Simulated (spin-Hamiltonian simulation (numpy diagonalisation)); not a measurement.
# A phosphorus-centred radical: spin levels against field

Levels of a spin Hamiltonian for a phosphorus-centred radical with the field along z. Spin S = 1/2; g = 1.9982, 2.0020 and 2.0008 along x, y and z; A⊥(³¹P) = 2794 MHz and A∥(³¹P) = 3260 MHz.

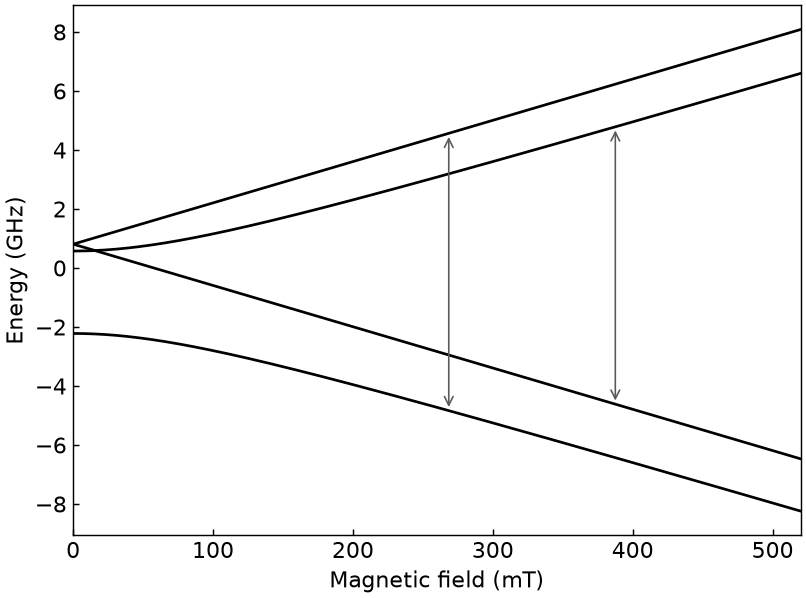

The diagram has 4 levels: 2S + 1 = 2 for the electron spin times 2I + 1 = 2 for the ³¹P nucleus. At zero field they fall into three groups between 0 and 3030 MHz above the lowest. The splitting comes from the hyperfine coupling alone. Arrows mark the allowed transitions at 9.4 GHz: 268.5 mT and 387.6 mT. Towards strong fields the slopes approach ±g μ_B/2h = ±14.0 GHz/T. Within each bundle neighbouring levels end up about |A|/2 = 1630 MHz apart, with A the hyperfine coupling along z.

Values given without a source come from calculations.
